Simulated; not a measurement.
# MoW5: from a guess to a relaxed structure, part 2 of 4

Aim: relax a trial structure of MoW5 and see where it ends.

DFT PBE, scalar-relativistic, plane waves, PAW. The steps go on from the part before.

### 3 Coarse relaxation

input.yaml reads:

```yaml
crystal:
  lattice:
    - [2.91077688, 0.0, 0.0]
    - [-1.45538844, 2.52080672, 0.0]
    - [0.0, 0.0, 14.25983623]
  atoms:
    - { symbol: Mo, position: [0.0, 0.0, 0.0] }
    - { symbol: W, position: [0.33333333, 0.66666667, 0.83333333] }
    - { symbol: W, position: [0.66666667, 0.33333333, 0.66666667] }
    - { symbol: W, position: [0.0, 0.0, 0.5] }
    - { symbol: W, position: [0.33333333, 0.66666667, 0.33333333] }
    - { symbol: W, position: [0.66666667, 0.33333333, 0.16666667] }
basis:
  ecutwfc: 420
kpoints:
  mp_grid: { grid: [6, 6, 2] }
hamiltonian:
  xc: pbe
scf:
  occupations: { method: gaussian, width: 0.1 }
  lower_state_search: "off"
output:
  forces: true
  stress: true
  eigenvalues: true
relax:
  adjacent_minimum: "off"
  f_tol: 0.04
  max_steps: 70
  cell: { stress_tol: 0.4 }
```

Launch:

```sh
$ dft run input.yaml --threads 1 --pin off --max-ram 2560MiB --backend cpu --events-out ev --progress --plain --runs-dir out
```

What it wrote:

```text
Warning: RAYON_NUM_THREADS=1 ignored (pool sized by the plan → 1); use --threads N
Engine: dft, x86_64-unknown-linux-gnu
Pseudopotentials: kind: paw
Pseudopotential: Mo, paw, valence charge 14, recommended cutoff 420 eV (normal), Mo.paw
Pseudopotential: W, paw, valence charge 14, recommended cutoff 420 eV (normal), W.paw
Functional definition: PBE
  parameter kappa = 0.804
  parameter beta = 0.06672455060314922
  exchange = pbe_x(kappa = kappa, mu = beta*pi^2/3)
  correlation = pbe_c(beta = beta)
Crystal: 6 atoms, lattice volume = 104.632 Å³
Basis set: ecut = 420 eV, 2027 PW (Γ), exchange–correlation on 40×40×192 points (8 copies of the dense FFT grid, shifted against one another)
Bands: 51, of which v1, the nominal top of the filled ones, is band 42 counted from 1 (41 counted from 0)
Symmetry: 12 space group operations
Space group: P-3m1 (ITA 164), of the structure as read, at distance tolerance 4.7e-5 Å
k-points: 14 of 72
Non-local potential: Mo, projectors of the file, l = 0: 3, l = 1: 2, l = 2: 2, l = 3: 1
Non-local potential: W, projectors of the file, l = 0: 3, l = 1: 2, l = 2: 2, l = 3: 1
PAW form: soft (Blöchl's): semilocal exchange-correlation on the pseudo side does not see the compensation charge
PAW one-centre angular grid: Mo, 590 points (default); XC on 64 Gauss nodes
PAW one-centre angular grid: W, 590 points (default); XC on 64 Gauss nodes
Initial density: superposition of atomic densities (neutral atoms: chi_scale 0, normalization atom), corrected by the library's trained network
Initial wavefunctions: pseudopotential atomic-orbital guess
Functional: x = pbe(κ = 0.804, μ = 0.2195149727645171), c = pbe(β = 0.06672455060314922)
SCF iter   1: F=—  HF=-56876.934894 eV  |F-HF|=—  |Δ(HF+E_count)|=         —  Δρ=1.58e-2  dr2=6.22e0  ethr=1.77e-3  ⟨swp⟩=4.1  Hψ=2563  notcnv=0
preconditioner: auto → Kerker (q_TF=auto, 2.630 Å⁻¹)  [metal: Δε(μ)=0.009 eV  Ē_g=4.205 eV  σ=0.100 eV  W_gap=0.05  n_scr=28 (ndim 8)  ℏωp=21.8 eV  f_vac=0.000  D(μ)=10.87/eV (n_scr^D=126)]
SCF iter   2: F=—  HF=-56876.873233 eV  |F-HF|=—  |Δ(HF+E_count)|=   6.17e-2  Δρ=7.30e-3  dr2=1.36e0  ethr=1.77e-3  ⟨swp⟩=1.0  Hψ=826  notcnv=0
SCF iter   3: F=—  HF=-56876.855852 eV  |F-HF|=—  |Δ(HF+E_count)|=   1.74e-2  Δρ=7.88e-4  dr2=2.56e-3  ethr=1.62e-3  ⟨swp⟩=1.0  Hψ=686  notcnv=0
SCF iter   4: F=—  HF=-56876.855817 eV  |F-HF|=—  |Δ(HF+E_count)|=   3.55e-5  Δρ=2.03e-4  dr2=5.62e-5  ethr=3.05e-6  ⟨swp⟩=1.1  Hψ=690  notcnv=0
SCF iter   5: F=—  HF=-56876.855793 eV  |F-HF|=—  |Δ(HF+E_count)|=   2.41e-5  Δρ=3.79e-5  dr2=2.73e-6  ethr=6.69e-8  ⟨swp⟩=2.0  Hψ=898  notcnv=0  defer=3
SCF iter   6: F=—  HF=-56876.855792 eV  |F-HF|=—  |Δ(HF+E_count)|=   2.17e-7  Δρ=7.98e-6  dr2=1.23e-7  ethr=3.25e-9  ⟨swp⟩=2.6  Hψ=1129  notcnv=0  defer=3
SCF iter   7: F=-56876.855792 eV  HF=-56876.855792 eV  |F-HF|=1.02e-9  |Δ(HF+E_count)|=   1.12e-8  Δρ=1.68e-6  dr2=3.06e-9  ethr=1.19e-10  ⟨swp⟩=8.4  Hψ=2564  notcnv=0
SCF 1 converged in 7 iterations: F = -56876.855792 eV  dr2 = 3.06e-9
relax step   1: F+E_penalty+E_count = -56876.85579237 eV  Δ(F+E_penalty+E_count) = +0.000e0 eV  max|allowed force component| = 1.550e-1 eV/Å  Δτ_max = 0.0000 Å  P = -15.124 GPa  Ω = 104.632 Å³  (7 SCF iters, dr2 threshold 1.00e-7 eV, accepted)
Crystal: 6 atoms, lattice volume = 90.395 Å³
Basis set: ecut = 420 eV, 1785 PW (Γ), exchange–correlation on 40×40×192 points (8 copies of the dense FFT grid, shifted against one another)
Initial density: handed on by an earlier stage of this run
Initial wavefunctions: those handed on with the density
SCF iter   1: F=—  HF=-56876.770595 eV  |F-HF|=—  |Δ(HF+E_count)|=         —  Δρ=2.02e-2  dr2=1.03e1  ethr=3.10e-3  ⟨swp⟩=12.5  Hψ=3115  notcnv=0  defer=1
preconditioner: auto → Resta (q_TF=auto, 2.695 Å⁻¹)  ε∞=23.5  [insulator: Δε(μ)=0.164 eV  Ē_g=4.937 eV  σ=0.100 eV  W_gap=0.70  n_scr=28 (ndim 8)  ℏωp=23.4 eV  f_vac=0.000  D(μ)=4.38/eV (n_scr^D=42)  ε∞_Penn≈23.5]
SCF iter   2: F=—  HF=-56876.614746 eV  |F-HF|=—  |Δ(HF+E_count)|=   1.56e-1  Δρ=6.49e-3  dr2=8.92e-1  ethr=3.10e-3  ⟨swp⟩=1.1  Hψ=827  notcnv=0  defer=1
SCF iter   3: F=—  HF=-56876.603042 eV  |F-HF|=—  |Δ(HF+E_count)|=   1.17e-2  Δρ=1.79e-3  dr2=3.78e-2  ethr=1.06e-3  ⟨swp⟩=1.6  Hψ=702  notcnv=0  defer=6
SCF iter   4: F=—  HF=-56876.603154 eV  |F-HF|=—  |Δ(HF+E_count)|=   1.12e-4  Δρ=1.35e-3  dr2=3.70e-2  ethr=4.50e-5  ⟨swp⟩=1.0  Hψ=686  notcnv=0  defer=7
SCF iter   5: F=—  HF=-56876.602802 eV  |F-HF|=—  |Δ(HF+E_count)|=   3.52e-4  Δρ=7.58e-4  dr2=1.20e-2  ethr=4.41e-5  ⟨swp⟩=1.0  Hψ=686  notcnv=0  defer=7
SCF iter   6: F=—  HF=-56876.602649 eV  |F-HF|=—  |Δ(HF+E_count)|=   1.53e-4  Δρ=2.78e-4  dr2=1.56e-3  ethr=1.43e-5  ⟨swp⟩=1.0  Hψ=686  notcnv=0  defer=7
SCF iter   7: F=—  HF=-56876.602628 eV  |F-HF|=—  |Δ(HF+E_count)|=   2.09e-5  Δρ=5.17e-5  dr2=5.06e-5  ethr=1.86e-6  ⟨swp⟩=1.0  Hψ=686  notcnv=0  defer=7
SCF iter   8: F=—  HF=-56876.602604 eV  |F-HF|=—  |Δ(HF+E_count)|=   2.40e-5  Δρ=7.99e-6  dr2=1.09e-6  ethr=6.03e-8  ⟨swp⟩=1.1  Hψ=704  notcnv=0  defer=10
SCF iter   9: F=-56876.602604 eV  HF=-56876.602604 eV  |F-HF|=4.72e-9  |Δ(HF+E_count)|=  8.44e-10  Δρ=6.71e-7  dr2=4.80e-9  ethr=7.14e-10  ⟨swp⟩=12.1  Hψ=2350  notcnv=0
SCF 2 converged in 9 iterations: F = -56876.602604 eV  dr2 = 4.80e-9
relax step   2: F+E_penalty+E_count = -56876.60260374 eV  Δ(F+E_penalty+E_count) = +2.532e-1 eV  max|allowed force component| = 1.657e-1 eV/Å  Δτ_max = 0.0201 Å  P = +26.401 GPa  Ω = 90.395 Å³  energy of the carried Pulay correction = +5.175e-3 eV  (9 SCF iters, dr2 threshold 6.00e-7 eV, rejected (line search))
Crystal: 6 atoms, lattice volume = 98.900 Å³
Basis set: ecut = 420 eV, 1955 PW (Γ), exchange–correlation on 40×40×192 points (8 copies of the dense FFT grid, shifted against one another)
SCF iter   1: F=—  HF=-56877.257861 eV  |F-HF|=—  |Δ(HF+E_count)|=         —  Δρ=1.35e-2  dr2=5.36e0  ethr=3.10e-3  ⟨swp⟩=11.4  Hψ=2703  notcnv=0
preconditioner: auto → Kerker (q_TF=auto, 2.655 Å⁻¹)  [metal: Δε(μ)=0.085 eV  Ē_g=4.511 eV  σ=0.100 eV  W_gap=0.42  n_scr=28 (ndim 8)  ℏωp=22.4 eV  f_vac=0.000  D(μ)=7.45/eV (n_scr^D=82)]
SCF iter   2: F=—  HF=-56877.208734 eV  |F-HF|=—  |Δ(HF+E_count)|=   4.91e-2  Δρ=6.67e-3  dr2=1.44e0  ethr=3.10e-3  ⟨swp⟩=1.0  Hψ=826  notcnv=0
SCF iter   3: F=—  HF=-56877.189777 eV  |F-HF|=—  |Δ(HF+E_count)|=   1.90e-2  Δρ=9.20e-4  dr2=1.42e-3  ethr=1.71e-3  ⟨swp⟩=1.0  Hψ=683  notcnv=0
SCF iter   4: F=—  HF=-56877.189747 eV  |F-HF|=—  |Δ(HF+E_count)|=   2.99e-5  Δρ=2.27e-4  dr2=2.88e-4  ethr=1.69e-6  ⟨swp⟩=2.2  Hψ=926  notcnv=0
SCF iter   5: F=—  HF=-56877.189739 eV  |F-HF|=—  |Δ(HF+E_count)|=   8.14e-6  Δρ=7.37e-5  dr2=1.65e-5  ethr=3.43e-7  ⟨swp⟩=1.0  Hψ=683  notcnv=0
SCF iter   6: F=—  HF=-56877.189684 eV  |F-HF|=—  |Δ(HF+E_count)|=   5.57e-5  Δρ=1.44e-5  dr2=3.03e-7  ethr=1.96e-8  ⟨swp⟩=1.7  Hψ=716  notcnv=0
SCF iter   7: F=—  HF=-56877.189694 eV  |F-HF|=—  |Δ(HF+E_count)|=   1.02e-5  Δρ=3.01e-6  dr2=5.49e-8  ethr=3.61e-10  ⟨swp⟩=2.1  Hψ=970  notcnv=0  defer=1
SCF iter   8: F=-56877.189694 eV  HF=-56877.189694 eV  |F-HF|=1.08e-9  |Δ(HF+E_count)|=  7.64e-10  Δρ=5.04e-7  dr2=1.21e-9  ethr=4.57e-12  ⟨swp⟩=9.9  Hψ=2796  notcnv=0
SCF 3 converged in 8 iterations: F = -56877.189694 eV  dr2 = 1.21e-9
relax step   3: F+E_penalty+E_count = -56877.18969384 eV  Δ(F+E_penalty+E_count) = -3.339e-1 eV  max|allowed force component| = 1.363e-1 eV/Å  Δτ_max = 0.0208 Å  P = -2.132 GPa  Ω = 98.900 Å³  energy of the carried Pulay correction = +1.996e-3 eV  (8 SCF iters, accepted)
[... from here on, the SCF cycles and remarks between the steps are left out ...]
relax step   4: F+E_penalty+E_count = -56877.21149315 eV  Δ(F+E_penalty+E_count) = -2.180e-2 eV  max|allowed force component| = 7.495e-2 eV/Å  Δτ_max = 0.0170 Å  P = +0.960 GPa  Ω = 97.760 Å³  energy of the carried Pulay correction = +2.406e-3 eV  (6 SCF iters, dr2 threshold 6.00e-7 eV, accepted)
relax step   5: F+E_penalty+E_count = -56877.22158325 eV  Δ(F+E_penalty+E_count) = -1.009e-2 eV  max|allowed force component| = 2.944e-2 eV/Å  Δτ_max = 0.0162 Å  P = +1.774 GPa  Ω = 97.536 Å³  energy of the carried Pulay correction = +2.488e-3 eV  (6 SCF iters, dr2 threshold 6.00e-7 eV, accepted)
relax step   6: F+E_penalty+E_count = -56877.22728344 eV  Δ(F+E_penalty+E_count) = -5.700e-3 eV  max|allowed force component| = 7.996e-2 eV/Å  Δτ_max = 0.0010 Å  P = +0.681 GPa  Ω = 97.959 Å³  energy of the carried Pulay correction = +2.334e-3 eV  (6 SCF iters, dr2 threshold 6.00e-7 eV, accepted)
relax step   7: F+E_penalty+E_count = -56877.23669513 eV  Δ(F+E_penalty+E_count) = -9.412e-3 eV  max|allowed force component| = 1.069e-1 eV/Å  Δτ_max = 0.0136 Å  P = -0.741 GPa  Ω = 98.594 Å³  energy of the carried Pulay correction = +2.106e-3 eV  (6 SCF iters, dr2 threshold 6.00e-7 eV, accepted)
relax step   8: F+E_penalty+E_count = -56877.25437627 eV  Δ(F+E_penalty+E_count) = -1.768e-2 eV  max|allowed force component| = 5.178e-2 eV/Å  Δτ_max = 0.0390 Å  P = -1.842 GPa  Ω = 99.338 Å³  energy of the carried Pulay correction = +1.840e-3 eV  (6 SCF iters, dr2 threshold 6.00e-7 eV, accepted)
relax step   9: F+E_penalty+E_count = -56876.92121173 eV  Δ(F+E_penalty+E_count) = +3.332e-1 eV  max|allowed force component| = 3.116e-1 eV/Å  Δτ_max = 0.0497 Å  P = +0.619 GPa  Ω = 99.768 Å³  energy of the carried Pulay correction = +1.686e-3 eV  (8 SCF iters, dr2 threshold 6.00e-7 eV, rejected (line search))
relax step  10: F+E_penalty+E_count = -56877.25911441 eV  Δ(F+E_penalty+E_count) = -4.738e-3 eV  max|allowed force component| = 8.093e-3 eV/Å  Δτ_max = 0.0054 Å  P = -0.647 GPa  Ω = 98.931 Å³  energy of the carried Pulay correction = +1.985e-3 eV  (8 SCF iters, accepted)
relax step  11: F+E_penalty+E_count = -56877.25957754 eV  Δ(F+E_penalty+E_count) = -4.631e-4 eV  max|allowed force component| = 1.374e-2 eV/Å  Δτ_max = 0.0018 Å  P = +0.018 GPa  Ω = 98.738 Å³  energy of the carried Pulay correction = +2.054e-3 eV  (6 SCF iters, dr2 threshold 6.00e-7 eV, accepted)
Basis set: ecut = 420 eV, 1933 PW (Γ), exchange–correlation on 40×40×200 points (8 copies of the dense FFT grid, shifted against one another)
Initial wavefunctions: pseudopotential atomic-orbital guess (no wavefunctions were taken with the density)
iter 1 solved again at ethr=1.12e-8 eV; its pass at ethr=3.10e-3 eV (dr2=9.37e-6 eV) is discarded
SCF iter   1: F=—  HF=-56877.257827 eV  |F-HF|=—  |Δ(HF+E_count)|=         —  Δρ=2.33e-4  dr2=5.21e-6  ethr=1.12e-8  ⟨swp⟩=3.8  Hψ=4698  notcnv=0
preconditioner: auto → Kerker (q_TF=auto, 2.656 Å⁻¹)  [metal: Δε(μ)=0.083 eV  Ē_g=4.533 eV  σ=0.100 eV  W_gap=0.41  n_scr=30 (ndim 8)  ℏωp=22.4 eV  f_vac=0.000  D(μ)=4.89/eV (n_scr^D=56)]
SCF iter   2: F=—  HF=-56877.257872 eV  |F-HF|=—  |Δ(HF+E_count)|=   4.53e-5  Δρ=1.22e-4  dr2=1.44e-6  ethr=6.21e-9  ⟨swp⟩=1.0  Hψ=714  notcnv=0
SCF iter   3: F=—  HF=-56877.257879 eV  |F-HF|=—  |Δ(HF+E_count)|=   6.89e-6  Δρ=4.33e-6  dr2=5.23e-9  ethr=1.71e-9  ⟨swp⟩=2.9  Hψ=1333  notcnv=0
iter 4 did not close the SCF: its close was put off for the readings that it lacked (scf_convergence_deferred on its scf_iter line)
SCF iter   4: F=-56877.257879 eV  HF=-56877.257879 eV  |F-HF|=0.00e0  |Δ(HF+E_count)|=   2.17e-9  Δρ=6.51e-7  dr2=1.84e-10  ethr=6.22e-12  ⟨swp⟩=2.5  Hψ=1084  notcnv=0
iter 5 did not close the SCF: its close was put off for the readings that it lacked (scf_convergence_deferred on its scf_iter line)
SCF iter   5: F=-56877.257879 eV  HF=-56877.257879 eV  |F-HF|=7.28e-12  |Δ(HF+E_count)|=  7.28e-12  Δρ=7.59e-8  dr2=4.15e-12  ethr=1.00e-12  ⟨swp⟩=1.0  Hψ=714  notcnv=0
SCF iter   6: F=-56877.257879 eV  HF=-56877.257879 eV  |F-HF|=0.00e0  |Δ(HF+E_count)|=  7.28e-12  Δρ=1.24e-8  dr2=1.13e-13  ethr=1.00e-12  ⟨swp⟩=1.6  Hψ=1550  notcnv=0
SCF 12 converged in 6 iterations: F = -56877.257879 eV  dr2 = 1.13e-13
relax step  12: F+E_penalty+E_count = -56877.25787885 eV  Δ(F+E_penalty+E_count) = +1.699e-3 eV  max|allowed force component| = 1.377e-2 eV/Å  Δτ_max = 0.0000 Å  P = +0.014 GPa  Ω = 98.738 Å³  stress off target by 3.41e-1 GPa  SCF on the basis re-selected at this cell (its energy is not comparable with the rows above)  (6 SCF iters)
basis re-selected at this cell: Δ(F+E_penalty+E_count) = +1.699e-3 eV, ΔP = -0.004 GPa vs the last step (what re-selecting the basis moved, of the pressure what is left beyond the Pulay correction that the steps carried, after the strain that the cell walked since its last selection, with what the two solves' SCF thresholds leave and, on support functions, any second-order correction that the steps lacked; it is no measure of the basis error at this ecutwfc). The dense FFT grid was sized anew with the basis: this SCF ran on 20×20×100 points, the steps before it on 20×20×96, so part of this shift can come from that change (see relax.cell in the input reference). This SCF's stress stands 3.41e-1 GPa from its target on what of the cell is left free (relax.cell.stress_tol is 4.00e-1 GPa) and its largest allowed force component is 1.38e-2 eV/Å (relax.f_tol is 4.00e-2 eV/Å): within both
SCF converged after 6 iterations
Free energy (F): -56877.257879 eV
Harris-Foulkes:  -56877.257879 eV  (|F-HF|=0.00e0)
Internal energy: -56877.233420 eV  (E = F + TS)
E sigma→0 (E₀):  -56877.245649 eV
Entropy (-TS):   -0.024459 eV (-4.077 meV/atom)
Fermi energy:    21.073121 eV
--- Per-component energies (eV) ---
  E_band       = -534.405052
  E_kinetic    = 2686.124000
  E_local      = -3973.881832  (includes V_loc(G=0)·N_el)
  E_nonlocal   = 146.773889
  E_hartree    = 1397.187020
  E_xc         = -1515.477598
  E_vxc        = -1419.427462  (∫ρ·V_xc dr)
  E_paw        = -46013.475121  (= ΣΔE_a)
  E_vpaw       = -768.367439  (= ΣTr[D̂ρ^β])
  E_aug_tail   = -0.000244  (compensation charges beyond the density's cutoff)
  E_ewald      = -9604.483534
  E_smearing   = -0.024459  (= −TS)
  E_closure    = 0.000000  (closes the sum)
  Σ components = -56877.257879   (vs F -56877.257879, Δ=0.00e0)
--- Forces (eV/Å), atoms counted from 1 ---
  atom   1  Mo     0.00000000     0.00000000     0.00000000
  atom   2  W      0.00000000    -0.00000000     0.01376794
  atom   3  W     -0.00000000    -0.00000000     0.00488067
  atom   4  W     -0.00000000    -0.00000000     0.00000000
  atom   5  W     -0.00000000     0.00000000    -0.00488067
  atom   6  W      0.00000000     0.00000000    -0.01376794
  max |Σ_I F_I| component: 1.88e-18 eV/Å
--- Stress (GPa, compression-positive) ---
        0.190979       0.000000       0.000000
       -0.000000       0.190979      -0.000000
        0.000000      -0.000000      -0.340685
  P = ⅓ Tr σ = 0.0138 GPa (0.138 kbar)
--- Band table (eV; the first three rows and the last of 14) ---
  k-point 0: bands = ["-52.6530", "-52.6400", "-52.6245", "-52.6034", "-52.5907", "-39.7855", "-17.3595", "-17.1935", "-16.9919", "-16.7331", "-16.5694", "-16.3193", "-16.3193", "-16.3028", "-16.3028", "-16.2798", "-16.2798", "-16.2553", "-16.2553", "-16.2380", "-16.2380", "-13.8273", "-13.2188", "-13.2188", "12.1662", "13.0000", "13.5140", "14.7651", "15.0250", "15.9292", "19.0348", "19.0450", "19.3707", "19.4263", "19.4638", "20.3546", "20.3546", "20.5776", "20.5776", "20.6934", "20.6934", "20.7437", "20.7437", "20.8809", "20.8809", "20.9327", "20.9327", "20.9341", "23.1708", "23.1708", "23.6423"]
  k-point 1: bands = ["-52.6530", "-52.6400", "-52.6245", "-52.6034", "-52.5907", "-39.7855", "-17.3548", "-17.2085", "-16.9708", "-16.7503", "-16.5631", "-16.3193", "-16.3193", "-16.3030", "-16.3030", "-16.2796", "-16.2796", "-16.2554", "-16.2554", "-16.2379", "-16.2379", "-13.8273", "-13.2188", "-13.2188", "12.2612", "12.6886", "13.9819", "14.4195", "15.1093", "15.9289", "18.9389", "18.9712", "19.2958", "19.3037", "20.2654", "20.3753", "20.3753", "20.4876", "20.5151", "20.5151", "20.7062", "20.7062", "20.8433", "20.8433", "20.8539", "20.8539", "20.8860", "20.8860", "23.1814", "23.1814", "23.6109"]
  k-point 2: bands = ["-52.6247", "-52.6132", "-52.5998", "-52.5808", "-52.5696", "-39.7401", "-17.2745", "-17.1374", "-16.9683", "-16.7582", "-16.6266", "-16.5977", "-16.5723", "-16.5408", "-16.5164", "-16.5005", "-16.3968", "-16.3762", "-16.3468", "-16.3166", "-16.2947", "-13.7867", "-13.5193", "-13.2877", "13.2424", "14.0069", "14.5086", "15.8142", "16.1057", "16.8441", "18.4647", "18.6465", "18.8601", "19.0302", "19.0964", "19.6935", "19.7242", "19.9248", "20.0944", "20.1588", "20.2920", "20.8227", "21.2482", "21.4244", "21.5742", "21.7043", "21.7712", "21.8633", "22.1024", "22.5069", "22.5420"]
  k-point 13: bands = ["-52.5129", "-52.5123", "-52.5123", "-52.5072", "-52.5072", "-39.5781", "-17.1670", "-17.1660", "-17.1660", "-17.1271", "-17.1084", "-17.1084", "-17.0399", "-17.0399", "-17.0395", "-17.0106", "-16.7359", "-16.7359", "-16.6996", "-16.6901", "-16.6901", "-14.0291", "-14.0291", "-13.6465", "17.5389", "17.5499", "17.5499", "17.6085", "17.6085", "17.6756", "18.3484", "18.3600", "18.3600", "18.4580", "18.4580", "18.4703", "19.6497", "19.6497", "19.6500", "19.6888", "19.6888", "19.7359", "21.8811", "21.8811", "22.0329", "22.0329", "22.0577", "22.0619", "24.3803", "24.8670", "24.8670"]
--- Relaxed structure (11 steps of the walk, 9 accepted, 1 SCFs on fresh bases) ---
  F+E_penalty+E_count = -56877.25787885 eV   max|allowed force component| = 1.377e-2 eV/Å   (the final SCF, on the basis selected at the relaxed cell)
  cell:  # Å, volume = 98.7385 Å³
    - [2.7782162065419174, 4.758700722462317e-34, -6.186310939201011e-33]
    - [-1.3891081032709587, 2.4060058120709353, -2.451858781861968e-32]
    - [-2.0204406944067358e-32, -6.177885969435981e-32, 14.77146972873997]
  atoms:
    - { symbol: Mo, position: [-6.469455241071728e-33, 1.1407143509459388e-34, 3.674874252287683e-20] }
    - { symbol: W, position: [0.3333333333333333, 0.6666666666666666, 0.8337406779142793] }
    - { symbol: W, position: [0.6666666666666666, 0.3333333333333333, 0.6670176034799208] }
    - { symbol: W, position: [7.336278203025476e-33, -4.1914620337081654e-35, 0.5] }
    - { symbol: W, position: [0.3333333333333333, 0.6666666666666666, 0.33298239652007916] }
    - { symbol: W, position: [0.6666666666666666, 0.3333333333333333, 0.16625932208572058] }
```

It took 95 s on 1 thread of AMD EPYC (Zen 3), shared host; peak memory 0.42 GiB.

Step by step:

```csv
step,E - E(step 1) (eV/cell),largest force component (eV/Å),pressure (GPa),volume (Å³)
1,0.0000,0.1550,-15.12,104.63
2,0.2532,0.1656,26.40,90.39
3,-0.3339,0.1363,-2.13,98.90
4,-0.3557,0.0749,0.96,97.76
5,-0.3658,0.0294,1.77,97.54
6,-0.3715,0.0800,0.68,97.96
7,-0.3809,0.1069,-0.74,98.59
8,-0.3986,0.0518,-1.84,99.34
9,-0.0654,0.3116,0.62,99.77
10,-0.4033,0.0081,-0.65,98.93
11,-0.4038,0.0137,0.02,98.74
12,-0.4021,0.0138,0.01,98.74
```

Step 1 is the start. Step 12 repeats the geometry before it on a plane-wave basis chosen anew for that cell, so its energy need not be comparable with the rows above. Steps 2, 9 were tried and not accepted.

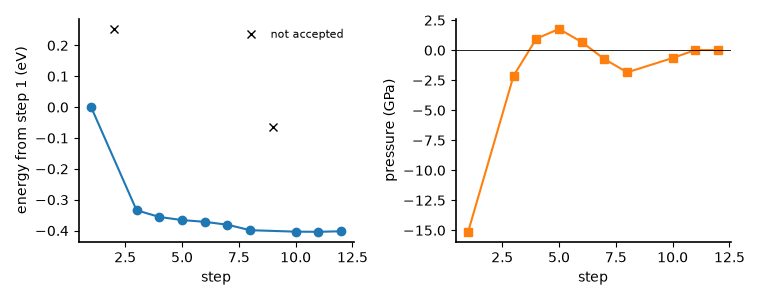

Energy and pressure along the relaxation.

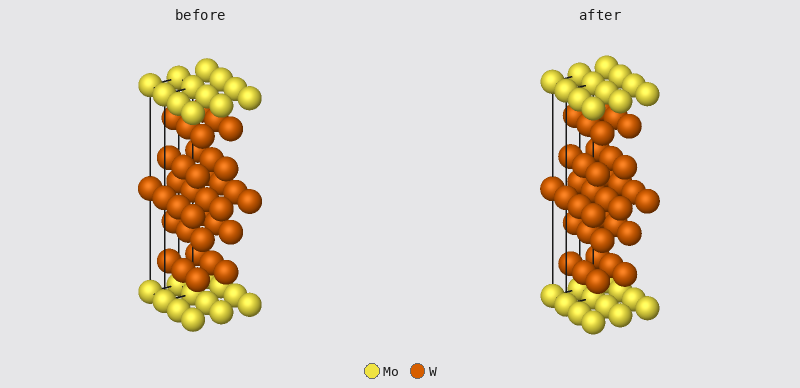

The structure before (left) and after (right) the relaxation, drawn at the same scale.

|  | before | after | change |
| --- | --- | --- | --- |
| a (Å) | 2.911 | 2.778 | -4.6 % |
| b (Å) | 2.911 | 2.778 | -4.6 % |
| c (Å) | 14.260 | 14.771 | +3.6 % |
| volume (Å³/atom) | 17.44 | 16.46 | -5.6 % |
| shortest distance (Å) | 2.911 | 2.778 | -4.6 % |
| space group (0.01 Å) | P-3m1 | P-3m1 | same |

Forces and stress were held to the start's 12 operations: a distortion of lower symmetry was not tested.

(Continued in part 3 of 4.)
